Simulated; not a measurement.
**Run report: CH₄F₂Si, molecular dynamics (part 2 of 2)**

The same run, continued: CH₄F₂Si; RKS PBE0-D4/def2-SVP.

Geometry of the input (Å):
```
Si -0.4471  0.2404  0.4626
H  0.1242  -1.3268  1.0081
C  0.4502  0.3413  -0.9917
H  0.5184  -1.0688  0.1773
F  -0.0275  0.9578  1.7989
F  -1.9594  -0.1901  0.5268
H  -0.0172  0.1139  -1.9434
H  1.3583  0.9324  -1.0386
```

**Trajectory as extended XYZ, continued**
```
8
Properties=species:S:1:pos:R:3:forces:R:3 step=8 time_fs=2.0 energy=-14395.83282 temperature=233.0
Si   -0.4501    0.2373    0.4607    0.8989   0.1422  -0.1830
H     0.0764   -1.3994    0.9984    0.0485   0.4969  -0.2201
C     0.4517    0.3397   -0.9918   -0.1817  -0.1450   0.4242
H     0.4890   -1.0222    0.1455    0.4122  -0.5904  -0.1942
F    -0.0301    0.9622    1.8023    0.2229   0.3489   0.6134
F    -1.9490   -0.1881    0.5291   -1.7107  -0.3496   0.0308
H    -0.0048    0.1142   -1.9412   -0.3190  -0.2479  -0.5238
H     1.3410    0.9418   -1.0521    0.6288   0.3449   0.0528
8
Properties=species:S:1:pos:R:3:forces:R:3 step=10 time_fs=2.5 energy=-14395.81602 temperature=211.3
Si   -0.4506    0.2366    0.4602    0.9559   0.1697   0.0007
H     0.0645   -1.4155    0.9951    0.0703   0.6291  -0.2897
C     0.4520    0.3392   -0.9916   -0.1386  -0.1059   0.3426
H     0.4836   -1.0132    0.1365    0.4822  -0.6966  -0.2248
F    -0.0307    0.9634    1.8034    0.2066   0.3136   0.5239
F    -1.9469   -0.1877    0.5297   -1.8545  -0.3510   0.0204
H    -0.0035    0.1129   -1.9437   -0.2923  -0.2506  -0.4451
H     1.3403    0.9461   -1.0552    0.5704   0.2917   0.0720
8
Properties=species:S:1:pos:R:3:forces:R:3 step=12 time_fs=3.0 energy=-14395.80065 temperature=191.5
Si   -0.4511    0.2358    0.4596    1.0088   0.1820   0.1822
H     0.0529   -1.4301    0.9912    0.0910   0.7453  -0.3442
C     0.4523    0.3387   -0.9914   -0.0650  -0.0509   0.2072
H     0.4794   -1.0059    0.1270    0.5410  -0.7729  -0.2602
F    -0.0313    0.9647    1.8045    0.1901   0.2777   0.4345
F    -1.9450   -0.1874    0.5303   -1.9861  -0.3490   0.0103
H    -0.0029    0.1111   -1.9473   -0.2425  -0.2378  -0.3217
H     1.3409    0.9512   -1.0582    0.4628   0.2057   0.0920
8
Properties=species:S:1:pos:R:3:forces:R:3 step=15 time_fs=3.8 energy=-14395.78178 temperature=167.2
Si   -0.4517    0.2348    0.4588    1.0845   0.1661   0.4415
H     0.0359   -1.4485    0.9838    0.1212   0.8837  -0.3982
C     0.4526    0.3380   -0.9909    0.0860   0.0453  -0.0631
H     0.4756   -0.9985    0.1115    0.5997  -0.8200  -0.3166
F    -0.0320    0.9667    1.8063    0.1655   0.2232   0.3025
F    -1.9427   -0.1870    0.5312   -2.1576  -0.3392  -0.0042
H    -0.0031    0.1073   -1.9540   -0.1394  -0.1954  -0.0829
H     1.3438    0.9597   -1.0623    0.2401   0.0362   0.1211
8
Properties=species:S:1:pos:R:3:forces:R:3 step=18 time_fs=4.5 energy=-14395.76967 temperature=151.6
Si   -0.4520    0.2337    0.4581    1.1590   0.1033   0.6759
H     0.0195   -1.4622    0.9743    0.1518   0.9760  -0.4217
C     0.4530    0.3372   -0.9905    0.2586   0.1326  -0.3584
H     0.4749   -0.9954    0.0943    0.6150  -0.7779  -0.3701
F    -0.0328    0.9687    1.8082    0.1421   0.1698   0.1755
F    -1.9410   -0.1866    0.5321   -2.2945  -0.3203  -0.0185
H    -0.0040    0.1024   -1.9612   -0.0255  -0.1361   0.1720
H     1.3480    0.9683   -1.0657   -0.0065  -0.1474   0.1454
8
Properties=species:S:1:pos:R:3:forces:R:3 step=20 time_fs=5.0 energy=-14395.76653 temperature=147.6
Si   -0.4521    0.2331    0.4577    1.2079   0.0335   0.8153
H     0.0090   -1.4685    0.9666    0.1725   1.0124  -0.4222
C     0.4534    0.3368   -0.9904    0.3710   0.1728  -0.5398
H     0.4763   -0.9957    0.0817    0.6004  -0.7000  -0.4023
F    -0.0332    0.9701    1.8095    0.1273   0.1359   0.0948
F    -1.9402   -0.1865    0.5327   -2.3652  -0.3019  -0.0284
H    -0.0047    0.0988   -1.9655    0.0444  -0.0932   0.3258
H     1.3508    0.9737   -1.0675   -0.1583  -0.2595   0.1568
8
Properties=species:S:1:pos:R:3:forces:R:3 step=22 time_fs=5.5 energy=-14395.76828 temperature=149.9
Si   -0.4521    0.2324    0.4573    1.2544  -0.0583   0.9409
H    -0.0011   -1.4723    0.9580    0.1930   1.0300  -0.4114
C     0.4538    0.3363   -0.9903    0.4730   0.1917  -0.6919
H     0.4792   -0.9977    0.0682    0.5680  -0.5848  -0.4320
F    -0.0337    0.9715    1.8108    0.1135   0.1042   0.0176
F    -1.9397   -0.1863    0.5333   -2.4191  -0.2783  -0.0389
H    -0.0053    0.0949   -1.9691    0.1029  -0.0515   0.4525
H     1.3533    0.9784   -1.0690   -0.2858  -0.3531   0.1631
8
Properties=species:S:1:pos:R:3:forces:R:3 step=25 time_fs=6.2 energy=-14395.78147 temperature=166.9
Si   -0.4519    0.2313    0.4570    1.3141  -0.2348   1.1061
H    -0.0153   -1.4735    0.9432    0.2216   1.0250  -0.3751
C     0.4546    0.3358   -0.9904    0.5958   0.1718  -0.8437
H     0.4859   -1.0032    0.0459    0.4946  -0.3510  -0.4753
F    -0.0343    0.9736    1.8128    0.0947   0.0629  -0.0906
F    -1.9396   -0.1862    0.5342   -2.4684  -0.2315  -0.0568
H    -0.0057    0.0889   -1.9724    0.1608   0.0031   0.5738
H     1.3557    0.9839   -1.0704   -0.4133  -0.4455   0.1615
8
Properties=species:S:1:pos:R:3:forces:R:3 step=28 time_fs=7.0 energy=-14395.80796 temperature=201.0
Si   -0.4515    0.2303    0.4568    1.3523  -0.4536   1.2510
H    -0.0284   -1.4691    0.9264    0.2441   0.9898  -0.3152
C     0.4556    0.3353   -0.9910    0.6740   0.0885  -0.8874
H     0.4954   -1.0105    0.0211    0.4065  -0.0594  -0.5249
F    -0.0350    0.9758    1.8147    0.0784   0.0317  -0.1894
F    -1.9401   -0.1861    0.5350   -2.4815  -0.1692  -0.0787
H    -0.0052    0.0829   -1.9726    0.1763   0.0427   0.5989
H     1.3559    0.9871   -1.0711   -0.4501  -0.4703   0.1457
8
Properties=species:S:1:pos:R:3:forces:R:3 step=30 time_fs=7.5 energy=-14395.83251 temperature=232.7
Si   -0.4510    0.2295    0.4569    1.3604  -0.6214   1.3426
H    -0.0363   -1.4632    0.9143    0.2535   0.9546  -0.2624
C     0.4565    0.3350   -0.9915    0.6995  -0.0029  -0.8540
H     0.5029   -1.0157    0.0030    0.3488   0.1584  -0.5672
F    -0.0354    0.9772    1.8160    0.0690   0.0181  -0.2500
F    -1.9409   -0.1861    0.5356   -2.4716  -0.1178  -0.0963
H    -0.0044    0.0790   -1.9710    0.1619   0.0587   0.5601
H     1.3546    0.9878   -1.0710   -0.4215  -0.4477   0.1274
8
Properties=species:S:1:pos:R:3:forces:R:3 step=32 time_fs=8.0 energy=-14395.86186 temperature=270.5
Si   -0.4505    0.2287    0.4570    1.3511  -0.8055   1.4351
H    -0.0437   -1.4550    0.9015    0.2570   0.9135  -0.1992
C     0.4575    0.3347   -0.9923    0.7046  -0.1221  -0.7734
H     0.5113   -1.0205   -0.0164    0.2984   0.3895  -0.6214
F    -0.0357    0.9787    1.8172    0.0607   0.0116  -0.3064
F    -1.9420   -0.1861    0.5361   -2.4485  -0.0579  -0.1168
H    -0.0032    0.0752   -1.9680    0.1285   0.0660   0.4788
H     1.3524    0.9874   -1.0707   -0.3519  -0.3951   0.1033
8
Properties=species:S:1:pos:R:3:forces:R:3 step=35 time_fs=8.8 energy=-14395.91380 temperature=337.5
Si   -0.4494    0.2273    0.4575    1.2984  -1.1083   1.5853
H    -0.0536   -1.4387    0.8815    0.2495   0.8445  -0.0841
C     0.4593    0.3341   -0.9937    0.6796  -0.3496  -0.5768
H     0.5251   -1.0257   -0.0484    0.2472   0.7527  -0.7336
F    -0.0363    0.9808    1.8190    0.0502   0.0172  -0.3834
F    -1.9442   -0.1861    0.5369   -2.3925   0.0492  -0.1538
H    -0.0009    0.0699   -1.9615    0.0473   0.0617   0.2882
H     1.3476    0.9851   -1.0697   -0.1797  -0.2675   0.0582
8
Properties=species:S:1:pos:R:3:forces:R:3 step=38 time_fs=9.5 energy=-14395.97627 temperature=418.1
Si   -0.4481    0.2258    0.4583    1.1915  -1.4333   1.7610
H    -0.0621   -1.4178    0.8610    0.2267   0.7667   0.0571
C     0.4614    0.3335   -0.9954    0.6291  -0.6286  -0.3193
H     0.5403   -1.0269   -0.0844    0.2377   1.1282  -0.8948
F    -0.0369    0.9830    1.8206    0.0417   0.0444  -0.4513
F    -1.9471   -0.1861    0.5377   -2.3170   0.1783  -0.1991
H     0.0017    0.0649   -1.9534   -0.0602   0.0444   0.0406
H     1.3418    0.9814   -1.0684    0.0505  -0.1001   0.0057
8
Properties=species:S:1:pos:R:3:forces:R:3 step=40 time_fs=10.0 energy=-14396.02689 temperature=483.4
Si   -0.4471    0.2246    0.4590    1.0871  -1.6564   1.8983
H    -0.0672   -1.4016    0.8475    0.2040   0.7096   0.1656
C     0.4629    0.3329   -0.9966    0.5924  -0.8379  -0.1362
H     0.5512   -1.0244   -0.1110    0.2595   1.3829  -1.0351
F    -0.0372    0.9844    1.8217    0.0367   0.0761  -0.4915
F    -1.9494   -0.1861    0.5382   -2.2591   0.2767  -0.2343
H     0.0033    0.0616   -1.9479   -0.1375   0.0307  -0.1361
H     1.3381    0.9786   -1.0676    0.2169   0.0185  -0.0308
8
Properties=species:S:1:pos:R:3:forces:R:3 step=42 time_fs=10.5 energy=-14396.08942 temperature=564.2
Si   -0.4460    0.2232    0.4598    0.9552  -1.8806   2.0549
H    -0.0717   -1.3837    0.8344    0.1767   0.6484   0.2842
C     0.4646    0.3321   -0.9978    0.5631  -1.0613   0.0375
H     0.5627   -1.0187   -0.1401    0.3057   1.6399  -1.2045
F    -0.0376    0.9859    1.8226    0.0319   0.1195  -0.5277
F    -1.9520   -0.1860    0.5386   -2.1975   0.3845  -0.2732
H     0.0045    0.0585   -1.9426   -0.2114   0.0203  -0.3048
H     1.3348    0.9758   -1.0668    0.3763   0.1293  -0.0665
8
Properties=species:S:1:pos:R:3:forces:R:3 step=45 time_fs=11.2 energy=-14396.21977 temperature=732.5
Si   -0.4442    0.2209    0.4615    0.7057  -2.2063   2.3273
H    -0.0777   -1.3539    0.8161    0.1326   0.5477   0.4762
C     0.4673    0.3305   -0.9996    0.5516  -1.4138   0.2451
H     0.5813   -1.0025   -0.1893    0.4204   2.0273  -1.5136
F    -0.0381    0.9881    1.8240    0.0246   0.2070  -0.5735
F    -1.9563   -0.1859    0.5392   -2.1016   0.5618  -0.3377
H     0.0054    0.0539   -1.9362   -0.2997   0.0221  -0.5093
H     1.3317    0.9723   -1.0659    0.5664   0.2541  -0.1145
8
Properties=species:S:1:pos:R:3:forces:R:3 step=48 time_fs=12.0 energy=-14396.41933 temperature=990.1
Si   -0.4423    0.2182    0.4636    0.3973  -2.4901   2.6354
H    -0.0830   -1.3212    0.8003    0.0976   0.4276   0.6724
C     0.4703    0.3283   -1.0013    0.5988  -1.7705   0.3485
H     0.6022   -0.9754   -0.2467    0.5814   2.4039  -1.8735
F    -0.0387    0.9904    1.8251    0.0159   0.3199  -0.6077
F    -1.9613   -0.1855    0.5397   -2.0033   0.7515  -0.4068
H     0.0047    0.0494   -1.9325   -0.3425   0.0589  -0.6171
H     1.3316    0.9701   -1.0656    0.6548   0.2989  -0.1513
8
Properties=species:S:1:pos:R:3:forces:R:3 step=50 time_fs=12.5 energy=-14396.60576 temperature=1230.5
Si   -0.4409    0.2161    0.4652    0.1635  -2.6307   2.8462
H    -0.0863   -1.2981    0.7918    0.0904   0.3258   0.7951
C     0.4724    0.3264   -1.0023    0.6664  -1.9916   0.3426
H     0.6179   -0.9502   -0.2904    0.7044   2.6268  -2.1164
F    -0.0390    0.9920    1.8258    0.0085   0.4059  -0.6229
F    -1.9650   -0.1852    0.5400   -1.9353   0.8790  -0.4526
H     0.0032    0.0466   -1.9319   -0.3401   0.1083  -0.6237
H     1.3335    0.9695   -1.0659    0.6422   0.2764  -0.1682
8
Properties=species:S:1:pos:R:3:forces:R:3 step=52 time_fs=13.0 energy=-14396.84255 temperature=1535.8
Si   -0.4396    0.2138    0.4671   -0.0858  -2.7094   3.0419
H    -0.0893   -1.2742    0.7852    0.1066   0.1943   0.9013
C     0.4747    0.3241   -1.0033    0.7567  -2.1630   0.2629
H     0.6352   -0.9188   -0.3392    0.8282   2.7858  -2.3202
F    -0.0394    0.9936    1.8264   -0.0006   0.4962  -0.6314
F    -1.9689   -0.1847    0.5402   -1.8621   1.0017  -0.4957
H     0.0009    0.0441   -1.9327   -0.3138   0.1789  -0.5795
H     1.3369    0.9696   -1.0665    0.5708   0.2156  -0.1793
8
Properties=species:S:1:pos:R:3:forces:R:3 step=55 time_fs=13.8 energy=-14397.28787 temperature=2109.3
Si   -0.4376    0.2098    0.4705   -0.4640  -2.6685   3.2525
H    -0.0933   -1.2376    0.7793    0.1951  -0.0888   1.0093
C     0.4784    0.3198   -1.0047    0.9068  -2.2232  -0.0160
H     0.6650   -0.8592   -0.4229    0.9861   2.7920  -2.4410
F    -0.0399    0.9961    1.8272   -0.0184   0.6268  -0.6307
F    -1.9752   -0.1838    0.5404   -1.7320   1.1631  -0.5488
H    -0.0040    0.0411   -1.9365   -0.2393   0.3217  -0.4365
H     1.3445    0.9706   -1.0683    0.3656   0.0770  -0.1888
8
Properties=species:S:1:pos:R:3:forces:R:3 step=58 time_fs=14.5 energy=-14397.78524 temperature=2748.6
Si   -0.4357    0.2054    0.4745   -0.8011  -2.4082   3.2837
H    -0.0962   -1.2016    0.7788    0.3754  -0.5078   1.0392
C     0.4825    0.3146   -1.0061    0.9806  -1.6941  -0.5839
H     0.7000   -0.7848   -0.5195    1.1163   2.1624  -2.1011
F    -0.0404    0.9989    1.8278   -0.0412   0.7333  -0.6167
F    -1.9819   -0.1825    0.5404   -1.5600   1.2823  -0.5819
H    -0.0101    0.0399   -1.9426   -0.1445   0.4995  -0.2403
H     1.3540    0.9721   -1.0711    0.0745  -0.0675  -0.1989
8
Properties=species:S:1:pos:R:3:forces:R:3 step=60 time_fs=15.0 energy=-14398.06074 temperature=3101.6
Si   -0.4345    0.2022    0.4775   -0.9762  -2.1342   3.1792
H    -0.0971   -1.1790    0.7816    0.5370  -0.8613   1.0227
C     0.4854    0.3106   -1.0072    0.8591  -0.6228  -1.2214
H     0.7267   -0.7285   -0.5903    1.2806   1.0010  -1.4662
F    -0.0408    1.0008    1.8280   -0.0588   0.7853  -0.6034
F    -1.9867   -0.1814    0.5404   -1.4155   1.3357  -0.5930
H    -0.0146    0.0405   -1.9475   -0.0850   0.6289  -0.1059
H     1.3606    0.9729   -1.0736   -0.1412  -0.1326  -0.2120
```

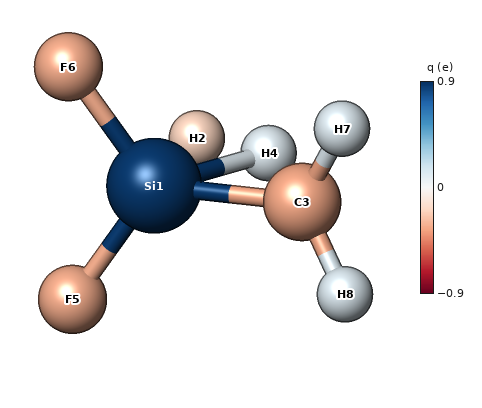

Figure 1. Mulliken charges, as the colour of each atom (ball-and-stick view, seen at a tilt; atoms are numbered from 1 in the order of the input). By element: Si +0.86, H −0.19 to +0.12, C −0.34 and F −0.33 e.

**Summary**

- outcome: finished
- mean temperature over the second half: 1104 K
- trajectory: 60 steps, 15 fs
- ensemble: nve
- temperature in the input: 300 K
- time step: 0.25 fs
- potential energy (last step): −14398.0608 eV
- mean-field energy (last step): −14397.9622 eV
- dispersion energy (last step): −0.0986 eV
- SCF solution under orbital rotations (last step): stable
- largest force (length of the vector) (last step): 3.952 eV/Å
- dipole moment (last step): 3.11 D
- wall time: 41 s (CPU time 75 s)
- peak memory: 0.41 GiB

So short a trajectory is not equilibrated.

Hardware used: 2 threads of AMD EPYC 9R45. The host was shared, and the program was a development build.
